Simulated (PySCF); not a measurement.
# B₂BrH₅O₂Si: NMR shifts and electronic excitations at several levels of theory, part 2 of 2

PySCF 2.14.0. Atoms count from 0.

## 9. NMR shieldings: PBE0/pcSseg-0

Job settings and geometry (Å):

```
{"job": {"kind": "nmr", "xc": "PBE0", "basis": "pcSseg-0", "pop": true}, "charge": 0, "multiplicity": 1}
B      3.122847    -1.247420    -0.930469
O      1.852361    -0.975467    -1.250722
B      0.589059    -0.802636    -1.642342
Br     0.158781    -1.117648    -3.515316
O     -0.367381    -0.418715    -0.784116
Si    -2.025646    -0.163680    -0.964559
H      3.410418    -2.374838    -0.598669
H      3.934742    -0.352473    -0.981221
H     -2.528980     0.172405     0.393021
H     -2.260602     0.967436    -1.903499
H     -2.674947    -1.406048    -1.466704
```

With the program's defaults for keys left out, this is: GIAO PBE0/pcSseg-0 NMR shielding, non-relativistic, gas phase.

Log:

```text
coarse grid: 46824 points
cycle   1  E = -3062.5447746495  dE = -1.114e+00  |g| = 7.794e-01  |ddm| = 3.315e+00
cycle   2  E = -3062.4000036623  dE =  1.448e-01  |g| = 1.184e+00  |ddm| = 1.641e+00
cycle   3  E = -3062.6540744044  dE = -2.541e-01  |g| = 9.422e-02  |ddm| = 1.096e+00
cycle   4  E = -3062.6562257268  dE = -2.151e-03  |g| = 3.957e-02  |ddm| = 1.999e-01
cycle   5  E = -3062.6566405857  dE = -4.149e-04  |g| = 1.015e-02  |ddm| = 5.677e-02
cycle   6  E = -3062.6566572667  dE = -1.668e-05  |g| = 3.558e-03  |ddm| = 1.045e-02
cycle   7  E = -3062.6566595549  dE = -2.288e-06  |g| = 6.012e-04  |ddm| = 3.603e-03
final grid: 96696 points
cycle   8  E = -3062.6566327756  dE =  5.803e-09  |g| = 7.005e-04  |ddm| = 1.616e-03
cycle   9  E = -3062.6566326677  dE =  1.078e-07  |g| = 1.048e-03  |ddm| = 1.706e-03
cycle  10  E = -3062.6566328899  dE = -2.221e-07  |g| = 1.187e-04  |ddm| = 9.268e-04
cycle  11  E = -3062.6566328930  dE = -3.170e-09  |g| = 1.416e-05  |ddm| = 1.333e-04
cycle  12  E = -3062.6566328931  dE = -4.638e-11  |g| = 3.599e-06  |ddm| = 2.272e-05
converged SCF energy = -3062.6566328931

GIAO shielding tensors (ppm)
atom      isotropic    diamagn.    paramagn.     s11        s22        s33       span
  0 B       56.560     192.747    -136.187     -6.594     66.354    109.919    116.513
  1 O       53.695     409.482    -355.788    -55.492     17.060    199.516    255.007
  2 B       84.832     192.052    -107.219     71.028     91.111     92.357     21.330
  3 Br    2525.197    3119.447    -594.250   2315.615   2444.532   2815.443    499.829
  4 O      230.803     401.384    -170.581     62.075    288.200    342.135    280.060
  5 Si     405.889     876.767    -470.879    352.620    359.363    505.683    153.062
  6 H       26.189      28.454      -2.265     25.297     25.804     27.464      2.167
  7 H       26.201      28.811      -2.610     25.346     25.781     27.477      2.132
  8 H       27.328      28.829      -1.501     23.099     25.674     33.211     10.112
  9 H       27.235      28.158      -0.922     23.257     26.120     32.328      9.071
 10 H       27.214      27.967      -0.753     23.175     26.278     32.187      9.012
```

It took 8.2 s on 1 thread of Arm Neoverse V1, shared host; peak memory 0.49 GiB.

Key values: δ B0 48.3, B2 20.1, O1 284.2, O4 107.1, H6 6.64, H8 5.57 ppm (means over like atoms).

## 10. Nuclear shieldings: PBE0/pcSseg-2

The job, as its differences from that of step 9:

```diff
@@ -1,2 +1,2 @@
-{"job": {"kind": "nmr", "xc": "PBE0", "basis": "pcSseg-0", "pop": true}, "charge": 0, "multiplicity": 1}
+{"job": {"kind": "nmr", "xc": "PBE0", "basis": "pcSseg-2", "pop": true}, "charge": 0, "multiplicity": 1}
 B      3.122847    -1.247420    -0.930469
```

Method: GIAO PBE0/pcSseg-2 NMR shielding, non-relativistic, gas phase.

Log:

```text
coarse grid: 46824 points
cycle   1  E = -3066.3359790431  dE = -6.429e-01  |g| = 1.288e+00  |ddm| = 2.511e+00
cycle   2  E = -3066.0890497311  dE =  2.469e-01  |g| = 1.578e+00  |ddm| = 1.214e+00
cycle   3  E = -3066.4658217118  dE = -3.768e-01  |g| = 3.343e-01  |ddm| = 9.840e-01
cycle   4  E = -3066.4857333921  dE = -1.991e-02  |g| = 5.988e-02  |ddm| = 2.188e-01
cycle   5  E = -3066.4861873300  dE = -4.539e-04  |g| = 2.027e-02  |ddm| = 5.568e-02
cycle   6  E = -3066.4862862197  dE = -9.889e-05  |g| = 4.690e-03  |ddm| = 1.915e-02
cycle   7  E = -3066.4862887612  dE = -2.542e-06  |g| = 1.871e-03  |ddm| = 3.117e-03
final grid: 96696 points
cycle   8  E = -3066.4862563400  dE =  9.322e-07  |g| = 3.067e-03  |ddm| = 2.822e-03
cycle   9  E = -3066.4862533248  dE =  3.015e-06  |g| = 5.207e-03  |ddm| = 3.544e-03
cycle  10  E = -3066.4862579272  dE = -4.602e-06  |g| = 2.592e-04  |ddm| = 2.138e-03
cycle  11  E = -3066.4862579357  dE = -8.485e-09  |g| = 2.003e-05  |ddm| = 1.505e-04
cycle  12  E = -3066.4862579358  dE = -8.822e-11  |g| = 6.698e-06  |ddm| = 2.842e-05
converged SCF energy = -3066.4862579358

GIAO shielding tensors (ppm)
atom      isotropic    diamagn.    paramagn.     s11        s22        s33       span
  0 B       53.151     193.519    -140.368     -1.609     57.481    103.580    105.189
  1 O       53.163     405.368    -352.204    -42.504      8.057    193.937    236.441
  2 B       77.235     197.225    -119.990     65.652     82.145     83.910     18.258
  3 Br    2470.819    3121.798    -650.978   2207.003   2365.396   2840.059    633.055
  4 O      200.764     401.780    -201.016     75.407    249.133    277.752    202.345
  5 Si     375.117     876.874    -501.757    336.405    346.866    442.079    105.674
  6 H       25.822      28.055      -2.233     24.854     25.306     27.305      2.451
  7 H       25.837      28.958      -3.121     24.882     25.418     27.211      2.330
  8 H       26.287      29.141      -2.854     23.155     24.413     31.293      8.138
  9 H       26.155      28.266      -2.111     22.814     25.079     30.571      7.758
 10 H       26.133      27.771      -1.638     22.725     25.248     30.428      7.703
```

It took 66 s on 1 thread of Arm Neoverse V1, shared host; peak memory 1.3 GiB.

Key values: δ B0 45.9, B2 21.8, O1 275.0, O4 127.4, H6 5.42, H8 5.05 ppm (means over like atoms).

## 11. Ultraviolet spectrum: HF/def2-SVPD

The job, as its differences from that of step 10:

```diff
@@ -1,2 +1,2 @@
-{"job": {"kind": "nmr", "xc": "PBE0", "basis": "pcSseg-2", "pop": true}, "charge": 0, "multiplicity": 1}
+{"job": {"kind": "uv", "xc": "HF", "basis": "def2-SVPD", "ip": true}, "charge": 0, "multiplicity": 1}
 B      3.122847    -1.247420    -0.930469
```

Level: TDDFT HF/def2-SVPD, vertical, gas phase, core orbitals frozen in the response.

Log:

```text
final grid: 96696 points
cycle   1  E = -3062.9054883430  dE = -3.456e-01  |g| = 6.753e-01  |ddm| = 4.319e+00
cycle   2  E = -3063.0004988178  dE = -9.501e-02  |g| = 3.526e-01  |ddm| = 1.639e+00
cycle   3  E = -3063.0243606795  dE = -2.386e-02  |g| = 6.905e-02  |ddm| = 4.958e-01
cycle   4  E = -3063.0258485140  dE = -1.488e-03  |g| = 1.465e-02  |ddm| = 2.110e-01
cycle   5  E = -3063.0259242189  dE = -7.570e-05  |g| = 4.496e-03  |ddm| = 4.504e-02
cycle   6  E = -3063.0259314414  dE = -7.223e-06  |g| = 1.238e-03  |ddm| = 1.642e-02
cycle   7  E = -3063.0259324171  dE = -9.757e-07  |g| = 4.531e-04  |ddm| = 5.381e-03
cycle   8  E = -3063.0259325315  dE = -1.144e-07  |g| = 1.750e-04  |ddm| = 1.407e-03
cycle   9  E = -3063.0259325473  dE = -1.576e-08  |g| = 4.215e-05  |ddm| = 5.590e-04
cycle  10  E = -3063.0259325485  dE = -1.272e-09  |g| = 1.026e-05  |ddm| = 2.000e-04
cycle  11  E = -3063.0259325486  dE = -4.957e-11  |g| = 3.325e-06  |ddm| = 4.461e-05
converged SCF energy = -3063.0259325486

Static polarisability (au): isotropic 75.109, principal 64.295 75.930 85.101

Singlet excitations
state   eV       nm        f      main configurations
  1   6.8246    181.7   0.00000   H-2->L+1 0.42, H-1->L+1 0.11
  2   8.5307    145.3   0.06686   H->L 0.58, H->L+2 0.14, H->L+18 0.13
  3   8.6185    143.9   0.06389   H-1->L 0.55, H-1->L+18 0.15, H-1->L+2 0.10
  4   8.9118    139.1   0.00104   H->L+7 0.59, H->L+12 0.09, H->L+14 0.09
  5   9.0035    137.7   0.04731   H->L+1 0.41, H->L 0.11, H->L+18 0.11
  6   9.1536    135.4   0.03046   H-1->L+1 0.22, H-1->L 0.13
  7   9.2362    134.2   0.02230   H-4->L+3 0.21, H-1->L+1 0.09
  8   9.3341    132.8   0.01584   H-3->L+3 0.29, H-3->L 0.14, H-3->L+9 0.11
  9   9.3450    132.7   0.09690   H-1->L+7 0.55
 10   9.5858    129.3   0.02305   H-2->L 0.39, H-1->L+2 0.11, H-2->L+2 0.08

Triplet excitations (Tamm-Dancoff, eV): 5.9828 7.9836 8.1162 8.3138
Vertical ionisation energy (delta-SCF) = 10.0656 eV
```

Run time: 54 s. Hardware: 1 thread of Arm Neoverse V1, shared host; peak memory 0.75 GiB.

Frontier orbitals and where they lie:

```csv
orbital,eV,atoms
HOMO−3,-12.97,"Si5 23 %, O4 20 %, H8 18 %"
HOMO−2,-12.43,"B0 24 %, O1 19 %, H6 13 %"
HOMO−1,-11.61,"Br3 77 %, B2 9 %, O1 6 %"
HOMO,-11.52,"Br3 84 %, B2 6 %"
LUMO,1.65,"B2 38 %, B0 23 %, Br3 18 %"
LUMO+1,2.14,"B0 28 %, Br3 23 %, O1 18 %"
LUMO+2,2.30,"Br3 45 %, B0 29 %, O1 7 %"
```

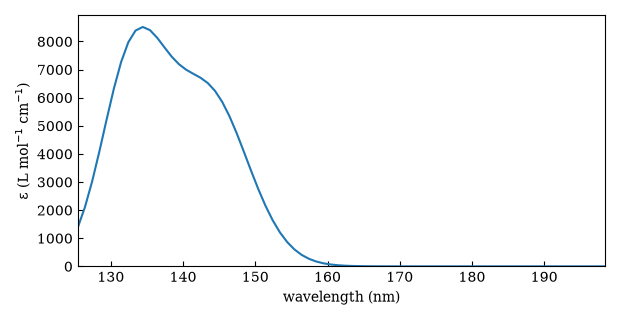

Absorption spectrum: each of the 10 states is a Gaussian band of 0.4 eV half-width at 1/e. Beyond the last state computed it falls off for lack of states.

Further results of this job:

```csv
property,computed
dipole moment (D),1.09
polarisability (Å³),11.13
HOMO–LUMO gap (eV),13.17
−ε(HOMO) (eV),11.52
```

## 12. Excited states and response: LDA/def2-SVPD

The job, as its differences from that of step 11:

```diff
@@ -1,2 +1,2 @@
-{"job": {"kind": "uv", "xc": "HF", "basis": "def2-SVPD", "ip": true}, "charge": 0, "multiplicity": 1}
+{"job": {"kind": "uv", "xc": "LDA", "basis": "def2-SVPD", "ip": true}, "charge": 0, "multiplicity": 1}
 B      3.122847    -1.247420    -0.930469
```

Level: TDDFT LDA/def2-SVPD, vertical, gas phase, core orbitals frozen in the response.

Log:

```text
coarse grid: 46824 points
cycle   1  E = -3059.9371243189  dE = -4.976e-01  |g| = 9.492e-01  |ddm| = 5.058e+00
cycle   2  E = -3059.0560531357  dE =  8.811e-01  |g| = 2.284e+00  |ddm| = 3.543e+00
cycle   3  E = -3060.0901221143  dE = -1.034e+00  |g| = 1.874e-01  |ddm| = 2.848e+00
cycle   4  E = -3060.0970300167  dE = -6.908e-03  |g| = 1.159e-01  |ddm| = 5.724e-01
cycle   5  E = -3060.1009537611  dE = -3.924e-03  |g| = 2.620e-02  |ddm| = 2.318e-01
cycle   6  E = -3060.1010839685  dE = -1.302e-04  |g| = 5.524e-03  |ddm| = 5.267e-02
cycle   7  E = -3060.1010908179  dE = -6.849e-06  |g| = 3.145e-03  |ddm| = 1.120e-02
final grid: 96696 points
cycle   8  E = -3060.1010099734  dE =  9.564e-06  |g| = 7.777e-03  |ddm| = 1.333e-02
cycle   9  E = -3060.1009484194  dE =  6.155e-05  |g| = 1.966e-02  |ddm| = 3.049e-02
cycle  10  E = -3060.1010213904  dE = -7.297e-05  |g| = 2.729e-04  |ddm| = 2.177e-02
cycle  11  E = -3060.1010214084  dE = -1.806e-08  |g| = 8.061e-05  |ddm| = 4.139e-04
cycle  12  E = -3060.1010214094  dE = -9.813e-10  |g| = 2.105e-05  |ddm| = 1.055e-04
converged SCF energy = -3060.1010214094

Static polarisability (au): isotropic 90.400, principal 71.862 89.420 109.918

Singlet excitations
state   eV       nm        f      main configurations
  1   5.0308    246.5   0.00003   H->L 0.98
  2   5.0745    244.3   0.00758   H-1->L 0.99
  3   5.4212    228.7   0.00004   H-2->L 0.98
  4   5.8548    211.8   0.00193   H-3->L 0.99
  5   6.0420    205.2   0.00363   H->L+1 0.99
  6   6.1398    201.9   0.00038   H-4->L 0.98
  7   6.2083    199.7   0.02895   H-1->L+1 0.98
  8   6.2950    197.0   0.00003   H-1->L+2 0.99
  9   6.5418    189.5   0.19724   H->L+2 0.91
 10   6.5498    189.3   0.01122   H-2->L+1 0.97

Triplet excitations (Tamm-Dancoff, eV): 4.7097 4.9823 5.3375 5.8157
Vertical ionisation energy (delta-SCF) = 9.9093 eV
Vertical electron affinity (delta-SCF) = -0.1842 eV
```

Wall time 2.4 min (1 thread of Arm Neoverse V1, shared host); peak memory 0.68 GiB.

This run: HOMO -7.25 eV, LUMO -2.35 eV; lowest singlet 5.03 eV.

## 13. Comparing the runs: NMR shifts

Shifts (ppm) of some atoms, chosen among heavy atoms and hydrogens apart, means over like atoms, with basis size and wall time:

```csv
run,H6,H8,B0,O1,O4,Br3,Si5,functions,time
PBE0/6-31G*,5.65,5.28,42.5,234.4,102.8,27,-1.1,116,13 s
PBE0/def2-SVP,5.49,4.99,45.0,258.2,118.3,84,-36.7,131,14 s
PBE0/def2-TZVP,5.58,5.29,43.9,273.2,130.3,90,-34.4,239,38 s
PBE0/cc-pVDZ,5.63,4.96,44.6,262.7,119.8,101,-25.1,126,15 s
PBE0/cc-pVTZ,5.45,5.07,43.4,272.0,127.5,117,-26.8,267,45 s
PBE0/aug-cc-pVDZ,5.72,5.21,42.9,254.8,113.1,111,-25.4,200,30 s
PBE0/pcSseg-0,6.64,5.57,48.3,284.2,107.1,34,-57.4,84,8.2 s
PBE0/pcSseg-2,5.42,5.05,45.9,275.0,127.4,121,-33.8,320,66 s
```

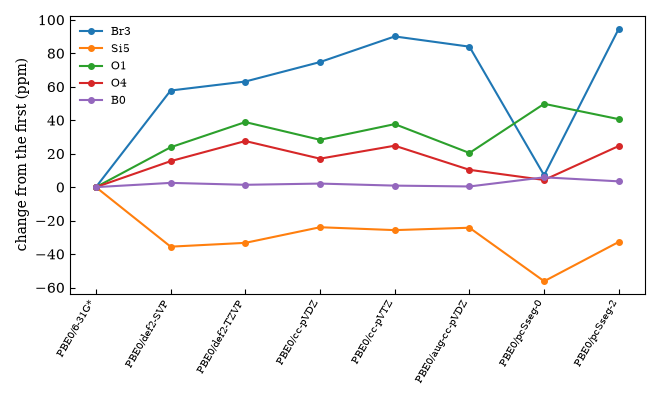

How five of the tabulated atoms move from run to run.

## 14. Comparing the runs: electronic excitations

Excitations and ground-state properties, with basis size and wall time:

```csv
run,lowest singlet (eV),brightest (eV),f,gap (eV),α (Å³),μ (D),functions,time
HF/def2-SVPD,6.82,9.35,0.097,13.17,11.13,1.09,191,54 s
LDA/def2-SVPD,5.03,6.54,0.197,4.90,13.40,1.15,191,2.4 min
```

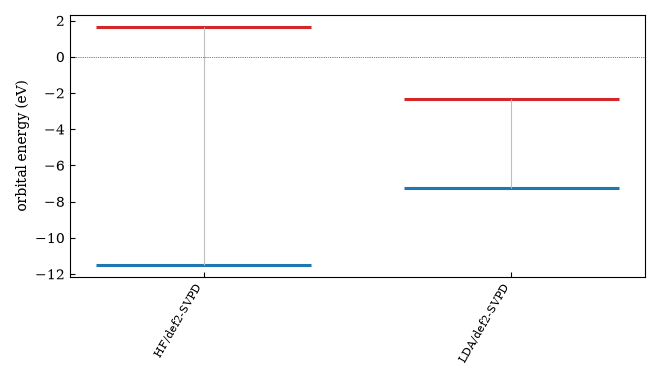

HOMO (blue) and LUMO (red) run by run.

## 15. Outcome

This closing draws on all 2 parts.

```
                                                            quantity                        value
                                                         point group                           C1
                                rotational constants (main isotopes)         1.92, 1.41, 0.82 GHz
1H shifts against TMS (PBE0/6-31G*, means over atoms taken as alike)               5.65, 5.28 ppm
                           11B shifts against BF3·OEt2 (PBE0/6-31G*)               42.5, 20.3 ppm
                                17O shifts against H2O (PBE0/6-31G*)             234.4, 102.8 ppm
                               79Br shifts against HBr (PBE0/6-31G*)                       27 ppm
                               29Si shifts against TMS (PBE0/6-31G*)                     -1.1 ppm
                                       lowest singlet (HF/def2-SVPD)  6.82 eV (182 nm), f = 0.000
                            brightest single state of those computed  state 9, 9.35 eV, f = 0.097
                                                      lowest triplet                      5.98 eV
                                   vertical ionisation energy (ΔSCF)                     10.07 eV
                                           range of the shift of Br3                27 to 121 ppm
                                         range of the lowest singlet              5.03 to 6.82 eV
```

What this shows: Single values in the summary come from the first run of each kind that ended normally (PBE0/6-31G*; HF/def2-SVPD), which need not be the best level. The optimisation took 14 steps and gained 0.253 eV; among the close pairs (by a distance rule), B0–H6 changed most, from 1.153 to 1.210 Å. No frequency check was run at this level, so the end point may be a saddle. At PBE0/6-31G*: The widest tensor belongs to Br3: span 542 ppm, with a paramagnetic part of -568 ppm. The lowest singlet, at 6.82 eV, is HOMO−2→LUMO+1 0.42, HOMO−1→LUMO+1 0.11 and is dark; of the 10 states computed, the strongest absorption comes from states 8 to 9 together at 9.35 eV. The lowest triplet lies 0.84 eV below the lowest singlet (triplets in Tamm-Dancoff, singlets in full TDDFT). At HF/def2-SVPD, the highest states lie near or above the ionisation energy, where they hang on the basis. The orbital energy would give 11.52 eV for ionisation, ΔSCF gives 10.07 eV. In ppm, Br3 moves most: its shift spreads over 95 ppm, from 27 (PBE0/6-31G*) to 121 (PBE0/pcSseg-2). The lowest singlet runs from 5.03 eV (LDA/def2-SVPD) to 6.82 eV (HF/def2-SVPD), while the orbital gap spans 4.90 to 13.17 eV: the excitation energy moves far less from run to run than the orbital gap does. The lowest state need not be the same one in every run. The runs solved for a few states only, so the brightest column depends on that window. Spin-orbit coupling is left out, which matters for shieldings and couplings at and beside the heavy atoms.
